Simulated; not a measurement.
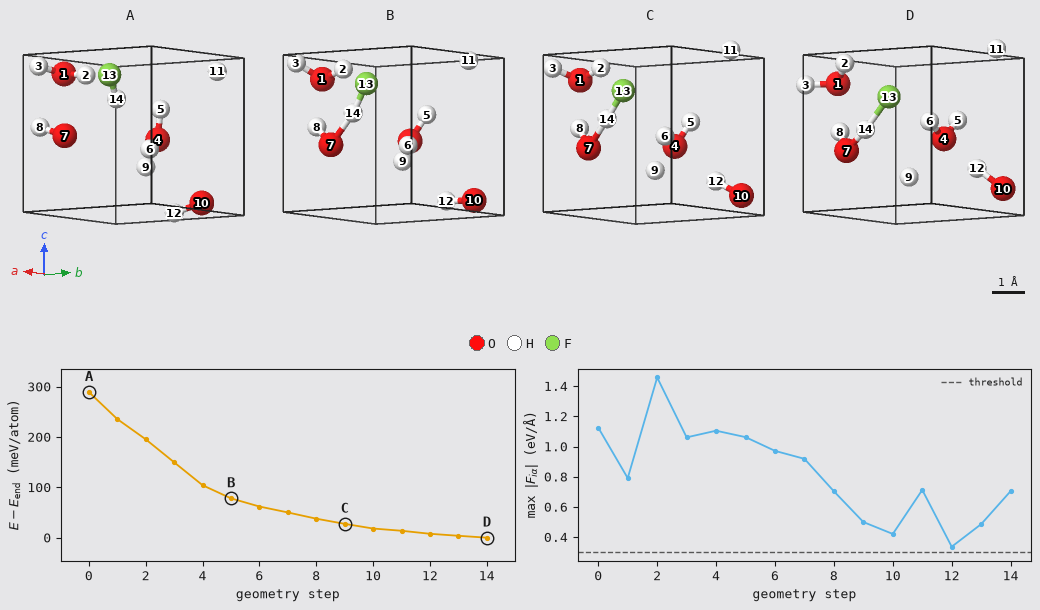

Frames of a relaxation of an amorphous cell of composition H9O4F, marked on the history of the run. The picture is a ball-and-stick view of the cell of the calculation, seen from a free direction.

The cell holds 4 H2O + 1 HF. The run prepares the start of a later molecular dynamics calculation, from a guessed geometry.

The calculation used DFT LDA, scalar-relativistic, plane waves, PAW.

The input:
```yaml
crystal:
  lattice:
    - [4.975884, 0.0, 0.0]
    - [0.0, 4.975884, 0.0]
    - [0.0, 0.0, 4.975884]
  atoms:
    - { symbol: O, position: [0.6817073, 0.0872371, 0.8978028] }
    - { symbol: H, position: [0.7095044, 0.2788821, 0.8780833] }
    - { symbol: H, position: [0.8591628, 0.017746, 0.9374244] }
    - { symbol: O, position: [0.2874816, 0.5336656, 0.4848751] }
    - { symbol: H, position: [0.3048171, 0.5683629, 0.6756235] }
    - { symbol: H, position: [0.4571627, 0.5934205, 0.4105311] }
    - { symbol: O, position: [0.8816601, 0.2368703, 0.4819455] }
    - { symbol: H, position: [0.8935442, 0.0530782, 0.5449422] }
    - { symbol: H, position: [1.0229061, 0.2501956, 0.3486737] }
    - { symbol: O, position: [0.2639108, 0.8612652, 1.0670727] }
    - { symbol: H, position: [0.2257777, 0.9545792, 0.9005563] }
    - { symbol: H, position: [0.3128422, 0.6816365, 1.0102519] }
    - { symbol: F, position: [0.9475795, 0.6349335, 0.8426164] }
    - { symbol: H, position: [0.8294197, 0.6035915, 0.700205] }
basis:
  ecutwfc: 420.0
kpoints:
  mp_grid: { grid: [1, 1, 1] }
hamiltonian:
  xc: lda
scf:
  occupations: { method: fermi_dirac, width: 0.05 }
  lower_state_search: "off"
relax:
  f_tol: 0.3
  max_steps: 15
  adjacent_minimum: "off"
```

Command:
```bash
dft run input.yaml --threads 1 --pin off --max-ram 3072MiB --backend cpu --events-out ev --progress --plain --runs-dir out
```

Q: Describe the path.

A: The relaxation stopped without meeting its thresholds, so the last structure isn't shown to be converged. It used up its limit of 15 steps. H12 moves most: 1.59 Å along [0 1 2]. Largest moves by element: H 1.59 Å, O 0.81 Å, F 0.72 Å. The cell doesn't change. Among the contacts that change: H9–O10 2.673 → 1.272 Å, O7–H14 2.139 → 1.054 Å, F13–H14 0.934 → 1.357 Å, O7–H9 0.969 → 1.146 Å. New near contacts form: O7–H14 (2.14 → 1.05 Å). Among the angles between lasting bonds that change: H8–O7–H9 104.0° → 112.4°, H5–O4–H6 104.0° → 109.3°. The energy falls by 289 meV per atom in 14 geometry steps. Largest force component: 1.1 eV/Å at the start, 0.7 eV/Å at the end. The run took 9.7 s on 1 thread of Arm Neoverse V1, on a shared host, peak memory 0.26 GiB. From step 0 to 5: H14 moves most (0.87 Å), energy −211 meV per atom. From step 5 to 9: H12 moves most (0.70 Å), energy −50.6 meV per atom. From step 9 to 14: H3 moves most (0.81 Å), energy −27.5 meV per atom.

```
step  E − E(0), meV/atom  largest force component, eV/Å
   0                0.00                         1.1250
   1              -53.71                         0.7909
   2              -93.88                         1.4574
   3             -139.55                         1.0608
   4             -185.06                         1.1049
   5             -211.18                         1.0624
   6             -227.40                         0.9714
   7             -239.15                         0.9186
   8             -251.55                         0.7036
   9             -261.82                         0.5000
  10             -271.11                         0.4211
  11             -275.53                         0.7128
  12             -281.53                         0.3365
  13             -285.51                         0.4861
  14             -289.27                         0.7047
```

Limits of the set-up: the periodic images lie only 5.0 Å apart, so the values are limited by the cell's size.
